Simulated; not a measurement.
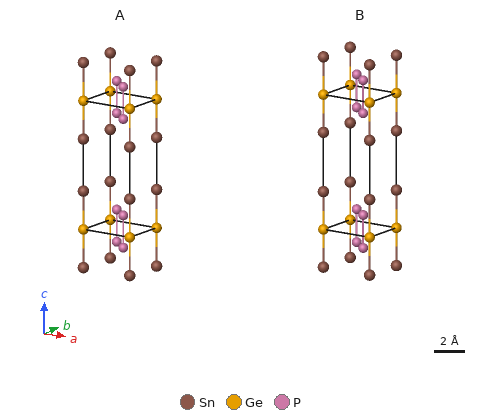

Two geometries of crystalline Sn$_{2}$GeP$_{4}$ (a generated structure, set up in P6/mmm), drawn at one scale. One is the start of a relaxation, the other its converged end. A ball-and-stick model of the cell of the calculation, seen slightly off an axis.

Computed with DFT PBE, scalar-relativistic, plane waves, PAW. Settings: plane-wave cutoff 420 eV; k-point mesh 12 × 12 × 4; occupations gaussian; smearing width 0.1 eV; no spin polarisation; cell and atoms relaxed; force threshold 0.01 eV/Å; at most 80 steps.

Q: Which geometry has the lower energy?

A: Structure A is the relaxed one. The largest moves relative to the cell, 0.15 Å, are those of Sn atoms. By element the largest moves are Sn 0.15 Å, P 0.03 Å. Ge stays in place. The volume changes by −4.2 %, with a = b 4.955 → 4.965 Å (+0.2 %), c 9.126 → 8.707 Å (−4.6 %). Near-neighbour distances that change, for instance: P–P 2.234 → 2.182 Å, Ge–Sn 2.557 → 2.591 Å. The space group stays P6/mmm (No. 191). The energy falls by 46.5 meV per cell of the calculation in 5 accepted moves (6 points after the start). Largest force component: 0.42 eV/Å at the start, 0.0007 eV/Å at the end. Pressure: −0.08 GPa at the start and −0.01 GPa at the end. The SCF was repeated once at an unchanged geometry on a basis and grid sized afresh for the cell, which shifted the energy by 1.0 meV per cell of the calculation at most.

Limits of the set-up: without a dispersion correction the spacing of layers or molecules that only dispersion holds together is unreliable.

Time and hardware: the PBE cell relaxation behind this (7 atoms in its input) took 6.5 min of wall time on one thread of AMD EPYC (Zen 3), with a peak memory of 0.67 GiB. Launch command: `dft run input.yaml --threads 1 --pin off --max-ram 2560MiB --backend cpu --events-out ev --progress --plain --runs-dir out`. The host was shared, so the time is rough. The program was a development build.
